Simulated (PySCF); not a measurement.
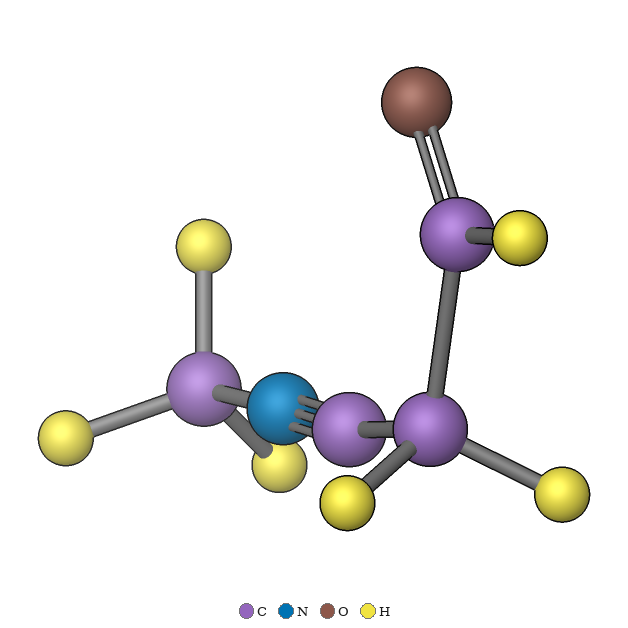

Charge +1, singlet. The geometry was computed by an optimisation with GFN2-xTB. No frequency run is at hand to confirm it as a minimum.

Question: Count the atoms of each element.

Answer: C4H6NO(+), 12 atoms: 4 carbon, 6 hydrogen, 1 nitrogen and 1 oxygen.

Question: How many bonds of each kind are drawn?

Answer: 6 C–H, 2 C–N, 2 C–C, 1 C–O.

Question: Does it have rings?

Answer: It has no ring.

Question: Name functional groups in it.

Answer: Among them: aldehyde.

More results for the same structure follow; atom numbers are the same in all pictures, views and colours differ.

### Excitation

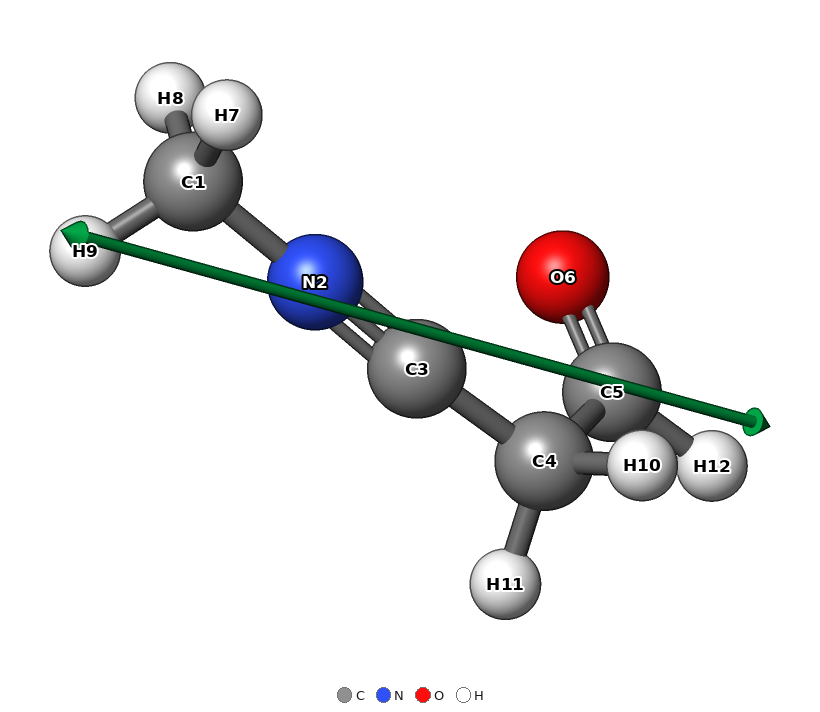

The double arrow shows the direction of the transition dipole to excited singlet state 2 (its length means nothing). No frequency run is at hand to confirm it as a minimum. Properties computed with TDDFT CAM-B3LYP/def2-SVPD, vertical, gas phase, core orbitals frozen in the response (PySCF 2.14.0).

Question: How is the transition polarised?

Answer: Close to the long direction C1···C5.

Question: Give its energy, strength and character.

Answer: 5.89 eV (210 nm), oscillator strength 0.11, mainly HOMO → LUMO (weight 0.97); transition dipole 2.19 D.

### Core levels

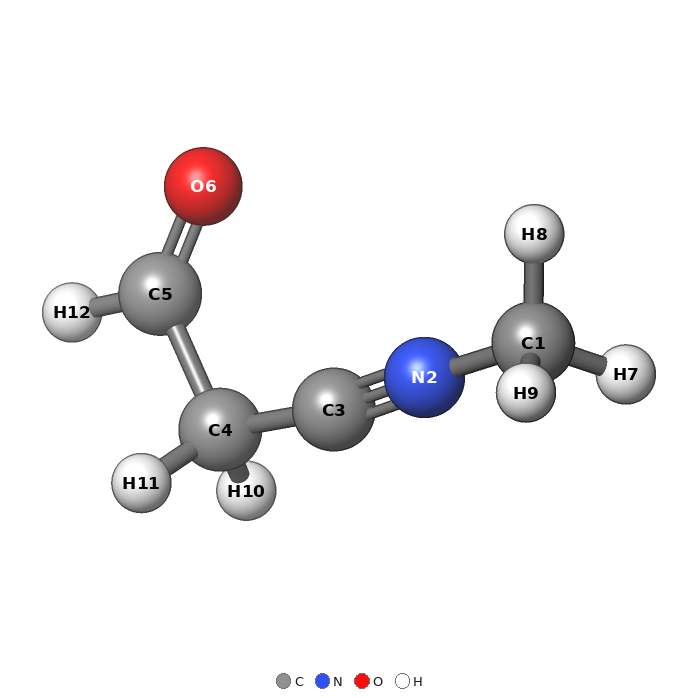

No frequency run is at hand to confirm it as a minimum. Properties computed with delta-SCF UKS SCAN, pcX-2 on the ionised atom, pcseg-1 elsewhere, spin-free X2C (PySCF 2.14.0).

Give the core-electron binding energies (to vacuum) of C1 1s, N2 1s, C3 1s, C4 1s, C5 1s, O6 1s.

```tsv
atom	level	binding energy (eV)
C1	1s	298.1
N2	1s	413.2
C3	1s	299.3
C4	1s	297.8
C5	1s	299.0
O6	1s	543.5
```

### Polarisability

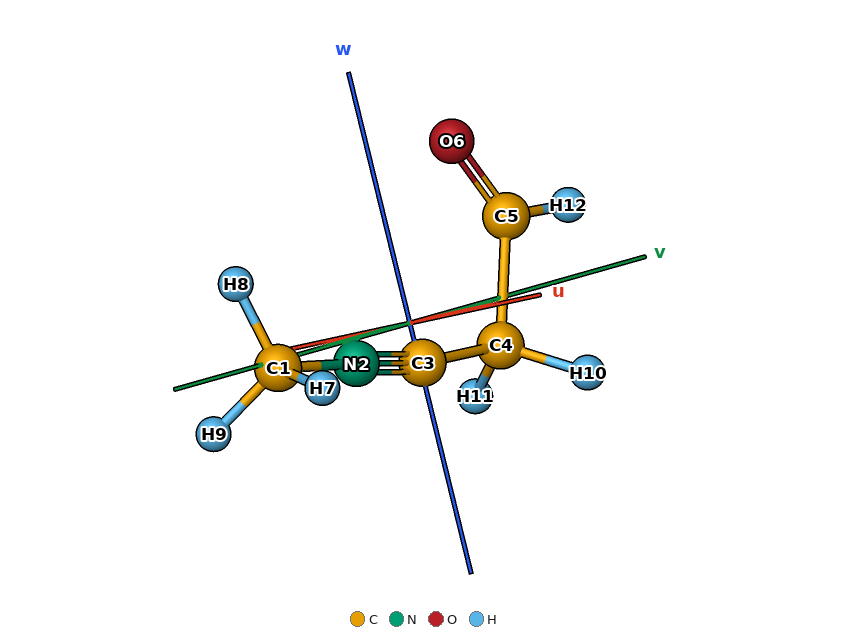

The lines u, v and w are the principal axes of the static dipole polarisability. No frequency run is at hand to confirm it as a minimum. Level of theory: CAM-B3LYP/def2-SVPD (PySCF 2.14.0).

Question: Along which axis is the molecule most polarisable, and along which least?

Answer: Most along v (nearly parallel to the C3–C4 bond), least along u.

Question: Give the three principal values.

Answer: u 36.2, v 77.4, w 47.9 bohr³; mean 53.8, anisotropy 36.8 bohr³.

Of two timed runs behind this (inputs of 12 atoms), the shorter took 23 s of wall time and the longer 59 s, on one thread (processor not recorded). Among them: TDDFT CAM-B3LYP/def2-SVPD, 23 s.
